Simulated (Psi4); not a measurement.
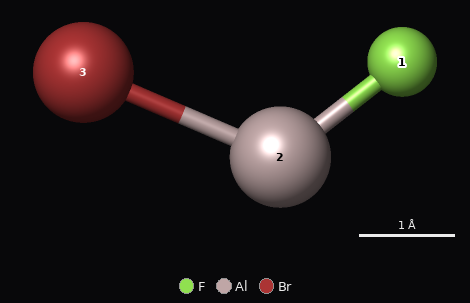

*The structure (ball-and-stick view, seen on its broad side; atoms are numbered from 1 in the order of the input). Sticks mark near contacts.*

Bond lengths as drawn: Al–Br 2.27 Å and Al–F 1.65 Å.

# Property calculation of AlBrF

System: AlBrF, multiplicity 2.
Method: B86bPBE/3-21G, UKS, DKH2 (Psi4 1.11).

The run did not end well. The geometry comes from this level: PBE0-D4/def2-TZVP.

**Input file (albrf.inp)**
```
memory 1600 mb

molecule m {
  0 2
  F
  Al 1 r2
  Br 2 r3 1 a3

  r2 = 1.648084
  r3 = 2.265562
  a3 = 118.92885
}

set globals {
  basis              3-21G
  reference          uks
  scf_type           mem_df
  diis               false
  dft_pruning_scheme none
  maxiter            100
  relativistic       dkh
  dkh_order          2
}

E, wfn = energy("b86bpbe", return_wfn=True)
oeprop(wfn, "NO_OCCUPATIONS", "MAYER_INDICES")
```

Machine: 1 thread of Intel Xeon @ 2.90GHz (Ice Lake), 16 GiB of memory available, shared host.

Launch command:
```bash
psi4 albrf.inp albrf.out -n 1
```

**Output**
```
Psi4 1.11 release

Relativistic analytic gradients are not implemented yet, re-routing to finite differences.

   => Loading Basis Set <=

    Name: 3-21G
    Role: ORBITAL
    Keyword: BASIS

         ---------------------------------------------------------
                                   SCF
                              UKS Reference
                        1 Threads,   1525 MiB Core
         ---------------------------------------------------------

  ==> Geometry <==

    Molecular point group: cs
    Full point group: Cs

    Geometry (in Angstrom), charge = 0, multiplicity = 2:

       Center              X                  Y                   Z               Mass
    ------------   -----------------  -----------------  -----------------  -----------------
         F           -1.252896480207     2.089851642042     0.000000000000    18.998403162730
         AL          -1.252896480207     0.441767642042     0.000000000000    26.981538530000
         BR           0.729971117726    -0.654137127958     0.000000000000    78.918337600000

  Running in cs symmetry.

  Rotational constants: A =      1.07489  B =      0.07643  C =      0.07136 [cm^-1]
  Rotational constants: A =  32224.34740  B =   2291.38923  C =   2139.27123 [MHz]
  Nuclear repulsion =  193.080926564293634

  Charge       = 0
  Multiplicity = 2
  Electrons    = 57
  Nalpha       = 29
  Nbeta        = 28

  ==> Algorithm <==

  SCF Algorithm Type is MEM_DF.
  DIIS disabled.
  MOM disabled.
  Fractional occupation disabled.
  Guess Type is SAD.
  Energy threshold   = 1.00e-06
  Density threshold  = 1.00e-06
  Integral threshold = 1.00e-12

  ==> Primary Basis <==

  Basis Set: 3-21G
    Blend: 3-21G
    Number of shells: 22
    Number of basis functions: 45
    Number of Cartesian functions: 45
    Spherical Harmonics?: false
    Max angular momentum: 2

  ==> DFT Potential <==

   => LibXC <=

    Version 7.1.2

   => Composite Functional: B86BPBE <=

    B86BPBE GGA Exchange-Correlation Functional

    Deriv               =              1
    GGA                 =           TRUE
    Meta                =          FALSE

    Exchange Hybrid     =          FALSE
    MP2 Hybrid          =          FALSE

   => Exchange Functionals <=

    1.0000   XC_GGA_X_B86_MGC

   => Correlation Functionals <=

    1.0000     XC_GGA_C_PBE

   => LibXC Density Thresholds  <==

    XC_GGA_C_PBE:  1.00E-12
    XC_GGA_X_B86_MGC:  1.00E-15

   => Molecular Quadrature <=

    Radial Scheme          =       TREUTLER
    Pruning Scheme         =           NONE
    Nuclear Scheme         =       TREUTLER

    Blocking Scheme        =         OCTREE
    BS radius alpha        =              1
    Pruning alpha          =              1
    Radial Points          =             75
    Spherical Points       =            302
    Total Points           =          64376
    Total Blocks           =            563
    Max Points             =            256
    Max Functions          =             39
    Weights Tolerance      =       1.00E-15

   => Loading Basis Set <=

    Name: (3-21G AUX)
    Role: JKFIT
    Keyword: DF_BASIS_SCF

   => Loading Basis Set <=

    Name: (3-21G AUX)
    Role: DECON
    Keyword: BASIS_RELATIVISTIC

  ==> Integral Setup <==

  DFHelper Memory: AOs need 0.012 GiB; user supplied 1.064 GiB.
  SCF_SUBTYPE=INCORE selected. In-core MEM_DF algorithm will be used.
  Using in-core AOs.

  ==> MemDFJK: Density-Fitted J/K Matrices <==

    J tasked:                   Yes
    K tasked:                    No
    wK tasked:                   No
    Memory [MiB]:              1089
    Algorithm:                 Core
    Schwarz Cutoff:           1E-12
    Mask sparsity (%):      10.1728
    Fitting Condition:        1E-10

   => Auxiliary Basis Set <=

  Basis Set: (3-21G AUX)
    Blend: DEF2-UNIVERSAL-JKFIT
    Number of shells: 123
    Number of basis functions: 619
    Number of Cartesian functions: 619
    Spherical Harmonics?: false
    Max angular momentum: 5

  Cached 100.0% of DFT collocation blocks in 0.053 [GiB].

    Computing 2-order Douglas-Kroll-Hess integrals.
    Adding Douglas-Kroll-Hess corrections to the potential integrals.
  Minimum eigenvalue in the overlap matrix is 4.6579177862E-03.
  Reciprocal condition number of the overlap matrix is 1.3044352383E-03.
    Using symmetric orthogonalization.

  ==> Pre-Iterations <==

  SCF Guess: Superposition of Atomic Densities via on-the-fly atomic UHF (no occupation information).

   -------------------------
    Irrep   Nso     Nmo
   -------------------------
     A'        34      34
     A"        11      11
   -------------------------
    Total      45      45
   -------------------------

  ==> Iterations <==

                           Total Energy        Delta E     RMS |[F,P]|

   @DF-UKS iter SAD: -2925.01593701267075   -2.92502e+03   0.00000e+00
   @DF-UKS iter   1: -2926.43073692263079   -1.41480e+00   1.93909e-02 ADIIS
   @DF-UKS iter   2: -2925.80144046866280    6.29296e-01   3.61910e-02 ADIIS
   @DF-UKS iter   3: -2926.60361467688836   -8.02174e-01   6.44074e-03 ADIIS
   @DF-UKS iter   4: -2926.60308832726059    5.26350e-04   5.54476e-03 ADIIS
   @DF-UKS iter   5: -2926.63396718976082   -3.08789e-02   2.14653e-03 ADIIS
   @DF-UKS iter   6: -2926.62246868870625    1.14985e-02   5.45350e-03 ADIIS
   @DF-UKS iter   7: -2926.63471504194331   -1.22464e-02   1.64031e-03 ADIIS
   @DF-UKS iter   8: -2926.63531089573235   -5.95854e-04   1.13065e-03 ADIIS
   @DF-UKS iter   9: -2926.63586074198247   -5.49846e-04   8.01310e-05
[... 81 lines of further cycles ...]
   @DF-UKS iter  91: -2926.63585606657671    7.91761e-06   1.43591e-04 ADIIS
   @DF-UKS iter  92: -2926.63586134272236   -5.27615e-06   9.51031e-05
   @DF-UKS iter  93: -2926.63583919723351    2.21455e-05   2.40039e-04 ADIIS
   @DF-UKS iter  94: -2926.63585653014025   -1.73329e-05   1.40047e-04 ADIIS
   @DF-UKS iter  95: -2926.63586332110390   -6.79096e-06   6.85553e-05
   @DF-UKS iter  96: -2926.63585183959640    1.14815e-05   1.72897e-04 ADIIS
   @DF-UKS iter  97: -2926.63586117123987   -9.33164e-06   9.70561e-05
   @DF-UKS iter  98: -2926.63583809947613    2.30718e-05   2.45012e-04 ADIIS
   @DF-UKS iter  99: -2926.63585534736012   -1.72479e-05   1.49030e-04 ADIIS
   @DF-UKS iter 100: -2926.63586437658432   -9.02922e-06   4.88141e-05

PsiException: Could not converge SCF iterations in 100 iterations.

  Failed to converge.

psi4.driver.p4util.exceptions.SCFConvergenceError: Could not converge SCF iterations in 100 iterations.

Printing out the relevant lines from the Psithon --> Python processed input file:
    core.set_global_option("DIIS", "false")
    core.set_global_option("DFT_PRUNING_SCHEME", "none")
    core.set_global_option("MAXITER", 100)
    core.set_global_option("RELATIVISTIC", "dkh")
    core.set_global_option("DKH_ORDER", 2)
--> E, wfn = energy("b86bpbe", return_wfn=True)
    oeprop(wfn, "NO_OCCUPATIONS", "MAYER_INDICES")

!-------------------------------------------------------!
!                                                       !
!  Could not converge SCF iterations in 100 iterations. !
!                                                       !
!-------------------------------------------------------!

    Psi4 run time: 0:00:13.86
```

**Outcome**

- outcome: not converged
- wall time: 15 s
- peak memory: 0.28 GiB

**Diagnosis**

Settings chosen away from the usual ones: diis set to false; dft_pruning_scheme set to none. The run did not converge: “Could not converge SCF iterations in 100 iterations.” Its last values are not results.
